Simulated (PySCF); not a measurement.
## Excited-state calculation, with input and output: C2F3

System: C2F3, multiplicity 2.
Method: NEVPT2/LANL2DZ, ROHF (PySCF 2.14.0).

The geometry comes from this level: PBE0-D4/def2-TZVP.

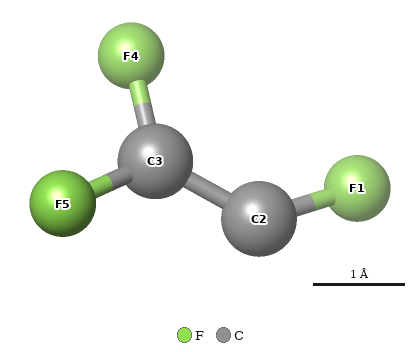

*The structure as given in the input (ball-and-stick view, seen at a tilt; atoms are numbered from 1 in the order of the input).*

Bond lengths as drawn: C–C 1.31 Å and C–F 1.30 to 1.32 Å.

Input (run.py):
```python
import numpy
from pyscf import gto, scf, mcscf, mrpt

molecule = gto.Mole()
molecule.atom = '''
F    0.577720  -1.033470   1.511080
C    0.506940   0.038840   0.785720
C   -0.126500   0.247860  -0.343200
F   -0.848620  -0.650470  -0.980670
F   -0.109540   1.397240  -0.972920
'''
molecule.verbose = 3
molecule.basis = 'lanl2dz'
molecule.max_memory = 1860
molecule.spin = 1
molecule.build()

myscf = molecule.ROHF()
myscf = myscf.density_fit(auxbasis='cc-pvdz-jkfit')
myscf.max_cycle = 100
myscf.kernel()
if not myscf.converged:
    myscf = myscf.newton().run(myscf.mo_coeff, myscf.mo_occ)

uhf = scf.addons.convert_to_uhf(myscf)
uhf.kernel(uhf.make_rdm1(uhf.stability()[0], uhf.mo_occ))
noons, natorbs = mcscf.addons.make_natural_orbitals(uhf)
print('natural occupations', numpy.round(noons[:40], 4))
cas = mcscf.CASSCF(myscf, 8, 7)
cas.fix_spin_(ss=0.75)
cas = cas.state_average_([1 / 4] * 4)
cas.kernel(natorbs)
ci2 = mcscf.CASCI(myscf, cas.ncas, cas.nelecas)
ci2.fix_spin_(ss=0.75)
ci2.fcisolver.nroots = 4
ci2.kernel(cas.mo_coeff)
states = [ci2.e_tot[i] + mrpt.NEVPT(ci2, root=i).kernel() for i in range(4)]
etot = states[0]
print(f'total energy: {etot:.8f} hartree')

roots = (numpy.array(states[1:]) - states[0]) * 27.211386
print('state  energy (Eh)  excitation (eV)')
for i, e in enumerate(states):
    print('%3d %16.8f %9.4f' % (i, e, (e - states[0]) * 27.211386))
```

Machine: 1 thread of Arm Neoverse V1, 24 GiB of memory available, shared host.

Run as:
```bash
OMP_NUM_THREADS=1 python run.py
```

The program's output:
```
converged SCF energy = -373.871518377502
<class 'pyscf.df.df_jk.DFUHF'> wavefunction has an internal instability
converged SCF energy = -373.883224721006  <S^2> = 1.0399367  2S+1 = 2.2715076
natural occupations [2.0000e+00 2.0000e+00 2.0000e+00 2.0000e+00 2.0000e+00 2.0000e+00
 2.0000e+00 2.0000e+00 2.0000e+00 2.0000e+00 1.9999e+00 1.9998e+00
 1.9998e+00 1.9997e+00 1.9996e+00 1.9990e+00 1.9987e+00 1.9975e+00
 1.8497e+00 1.0000e+00 1.5030e-01 2.5000e-03 1.3000e-03 1.0000e-03
 4.0000e-04 3.0000e-04 2.0000e-04 2.0000e-04 1.0000e-04 0.0000e+00
 0.0000e+00 0.0000e+00 0.0000e+00 0.0000e+00 0.0000e+00 0.0000e+00
 0.0000e+00 0.0000e+00 0.0000e+00 0.0000e+00]
CASSCF energy = -373.803140343509
CASCI E = -373.803140343509  E(CI) = -14.2520483350954  S^2 = 0.7500000
CASCI state-averaged energy = -373.803140343509
CASCI energy for each state
  State 0 weight 0.25  E = -373.964424685954 S^2 = 0.7500000
  State 1 weight 0.25  E = -373.873046166986 S^2 = 0.7500000
  State 2 weight 0.25  E = -373.713333448018 S^2 = 0.7500000
  State 3 weight 0.25  E = -373.66175707308 S^2 = 0.7500000

WARN: Mulitple states found in CASCI solver. First state is used to compute the Fock matrix and natural orbitals in active space.

CASCI state   0  E = -373.964424685911  E(CI) = -14.4133326774967  S^2 = 0.7500000
CASCI state   1  E = -373.873046167034  E(CI) = -14.3219541586200  S^2 = 0.7500000
CASCI state   2  E = -373.713333445608  E(CI) = -14.1622414371939  S^2 = 0.7500000
CASCI state   3  E = -373.661757077467  E(CI) = -14.1106650690531  S^2 = 0.7500000
Sr    (-1)',   E = -0.01120187815126
Si    (+1)',   E = -0.01189447661067
Sijrs (0)  ,   E = -0.22093196184251
Sijr  (+1) ,   E = -0.05773431247386
Srsi  (-1) ,   E = -0.02896933629229
Srs   (-2) ,   E = -0.00499562753501
Sij   (+2) ,   E = -0.00830369912051
Sir   (0)' ,   E = -0.05265209195856
Nevpt2 Energy = -0.396683383984663
Sr    (-1)',   E = -0.01079876357459
Si    (+1)',   E = -0.01429293961781
Sijrs (0)  ,   E = -0.22055511378994
Sijr  (+1) ,   E = -0.06075834573025
Srsi  (-1) ,   E = -0.02830344196292
Srs   (-2) ,   E = -0.00542343166219
Sij   (+2) ,   E = -0.00945548205922
Sir   (0)' ,   E = -0.05420029374934
Nevpt2 Energy = -0.403787812146261
Sr    (-1)',   E = -0.01363474987362
Si    (+1)',   E = -0.01173338299401
Sijrs (0)  ,   E = -0.22107061409129
Sijr  (+1) ,   E = -0.06086153940836
Srsi  (-1) ,   E = -0.02940642646429
Srs   (-2) ,   E = -0.00496530958289
Sij   (+2) ,   E = -0.00873681242750
Sir   (0)' ,   E = -0.05271730659455
Nevpt2 Energy = -0.403126141436520
Sr    (-1)',   E = -0.01668994265142
Si    (+1)',   E = -0.01215416217663
Sijrs (0)  ,   E = -0.22130535271806
Sijr  (+1) ,   E = -0.05973107207014
Srsi  (-1) ,   E = -0.03053635124520
Srs   (-2) ,   E = -0.00680042435072
Sij   (+2) ,   E = -0.00940788410945
Sir   (0)' ,   E = -0.05301824275919
Nevpt2 Energy = -0.409643432080810
total energy: -374.36110807 hartree
state  energy (Eh)  excitation (eV)
  0    -374.36110807    0.0000
  1    -374.27683398    2.2932
  2    -374.11645959    6.6572
  3    -374.07140051    7.8833
```

Summary:

```json
{"quantity": "outcome", "value": "converged"}
{"quantity": "total energy", "value": "−374.361108 hartree"}
{"quantity": "SCF energy", "value": "−373.871518 hartree"}
{"quantity": "correlation energy", "value": "−0.489590 hartree"}
{"quantity": "basis functions", "value": "45"}
{"quantity": "⟨S²⟩", "value": "0.750"}
{"quantity": "wall time", "value": "26 s"}
{"quantity": "peak memory", "value": "0.17 GiB"}
```
